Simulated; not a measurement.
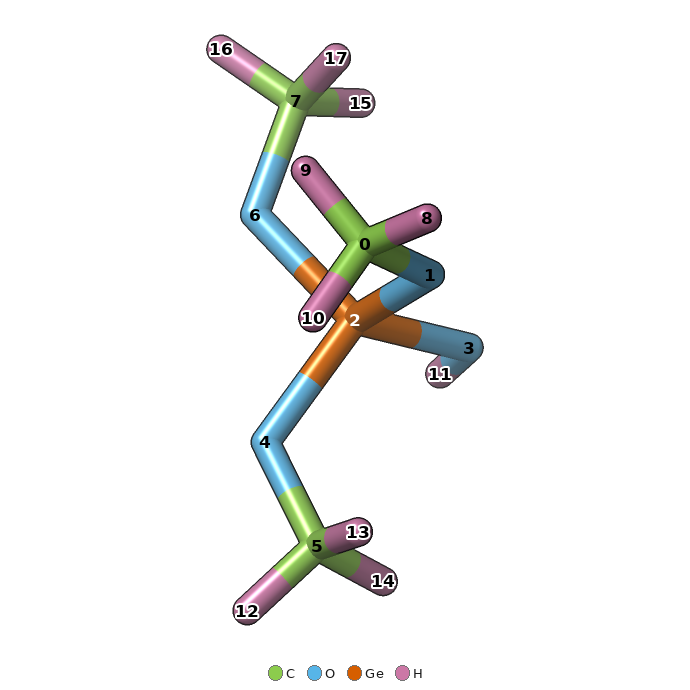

Starting geometry of the run. Atoms are numbered from 0, in the order of the input.

The calculation was set up as follows.

```yaml
crystal:
  periodic: [false, false, false]
  atoms:
    - {symbol: C, position_ang: [-1.385330, -1.373663, 1.054985]}
    - {symbol: O, position_ang: [-1.131261, -0.837281, -0.228260]}
    - {symbol: Ge, position_ang: [0.208348, 0.278655, -0.422557]}
    - {symbol: O, position_ang: [0.137622, 0.666545, -2.135434]}
    - {symbol: O, position_ang: [0.071228, 1.688327, 0.611662]}
    - {symbol: C, position_ang: [-1.082502, 2.500154, 0.511658]}
    - {symbol: O, position_ang: [1.743269, -0.414432, 0.066505]}
    - {symbol: C, position_ang: [2.185030, -1.605349, -0.555339]}
    - {symbol: H, position_ang: [-2.244849, -2.040749, 0.968064]}
    - {symbol: H, position_ang: [-0.534648, -1.950607, 1.434967]}
    - {symbol: H, position_ang: [-1.623675, -0.593242, 1.786445]}
    - {symbol: H, position_ang: [0.826944, 1.284212, -2.392185]}
    - {symbol: H, position_ang: [-0.977931, 3.309646, 1.236328]}
    - {symbol: H, position_ang: [-1.997644, 1.943206, 0.742418]}
    - {symbol: H, position_ang: [-1.189632, 2.938328, -0.486727]}
    - {symbol: H, position_ang: [2.326577, -1.475916, -1.633980]}
    - {symbol: H, position_ang: [3.144770, -1.872005, -0.109054]}
    - {symbol: H, position_ang: [1.486083, -2.434530, -0.397596]}
basis:
  gaussian: {orbitals: def2-SVP}
hamiltonian: {xc: {name: r2SCAN}, dispersion: d3bjatm}
md: {timestep: 0.5 fs, n_steps: 50, ensemble: nvt_nose_hoover, temperature: 500, initial_velocities: maxwell_boltzmann, seed: 324}
```

It was started with:

```sh
dft run in.yaml --threads 5 --pin off --events-out ev --progress --plain --max-ram 66560MiB --backend cuda --devices 0, --max-vram 37GiB
```

Output (its end):

```
mean field -67959.49222301 eV, -2497.4652745974 hartree, gradient 1.7e-5 eV, S^2 0.000000; 1 other end points of the search recorded, 0 dependent functions left out
the calculation of the forces begins
reference -67959.49223617 eV, -2497.4652750809 hartree; 46, 46 occupied and 134, 134 virtual orbitals, 1977 factors
md step    50: t =    25.00 fs  T =   274.3 K  F+E_penalty+E_count = -67959.60869497 eV  E_kin = 0.567336 eV  conserved = -67959.05378789 eV  (33 SCF iters)
Total energy: -67959.60870813 eV, -2497.4695553465 hartree
Atom 0 at    -1.361518    -1.467277     1.015778 Å, force    -0.525574     0.881814     0.880288 eV/Å
Atom 1 at    -1.065848    -0.988853    -0.277770 Å, force     0.143827     0.772449     0.143225 eV/Å
Atom 2 at     0.165039     0.291238    -0.429865 Å, force     0.874235    -0.505400     0.398501 eV/Å
Atom 3 at     0.040639     0.724314    -2.135271 Å, force    -1.405213    -0.529089     0.757988 eV/Å
Atom 4 at     0.187096     1.770188     0.560831 Å, force    -0.224378    -0.946245     0.194124 eV/Å
Atom 5 at    -0.972976     2.585241     0.536009 Å, force     1.235576     0.184581     1.099028 eV/Å
Atom 6 at     1.636102    -0.507084     0.191611 Å, force     0.132052     1.010541    -0.347365 eV/Å
Atom 7 at     2.278604    -1.541576    -0.526938 Å, force    -0.727365     0.074233    -0.428262 eV/Å
Atom 8 at    -2.167844    -2.177276     0.904306 Å, force    -0.437859    -0.686908    -0.071919 eV/Å
Atom 9 at    -0.526262    -1.954134     1.552799 Å, force     0.172946     0.082535    -0.273228 eV/Å
Atom 10 at    -1.788329    -0.676285     1.713961 Å, force     0.510714    -0.402837    -0.611492 eV/Å
Atom 11 at     0.851672     0.923269    -2.562733 Å, force     1.409265     0.419581    -0.589367 eV/Å
Atom 12 at    -0.651216     3.603636     0.748152 Å, force     0.111670     0.442165     0.273325 eV/Å
Atom 13 at    -1.725407     2.308958     1.284604 Å, force    -0.219935    -0.250447    -0.021496 eV/Å
Atom 14 at    -1.325204     2.601982    -0.450978 Å, force    -1.386959     0.086198    -1.799542 eV/Å
Atom 15 at     2.856114    -1.175307    -1.444196 Å, force    -0.718967    -0.376993     0.742446 eV/Å
Atom 16 at     3.013961    -1.978133     0.167002 Å, force    -0.058558    -0.282037    -0.139697 eV/Å
Atom 17 at     1.458247    -2.273187    -0.794690 Å, force     1.114523     0.025860    -0.206557 eV/Å
Dipole moment:     0.030885     0.019549    -0.050385 e Å
```

Self-consistency was reached.

The calculation behind this (18 atoms in its input) needed 2.2 min of wall time on one NVIDIA H100 GPU, with 5 threads of AMD EPYC 7R13. The host and GPU were shared, and the program was a development build.
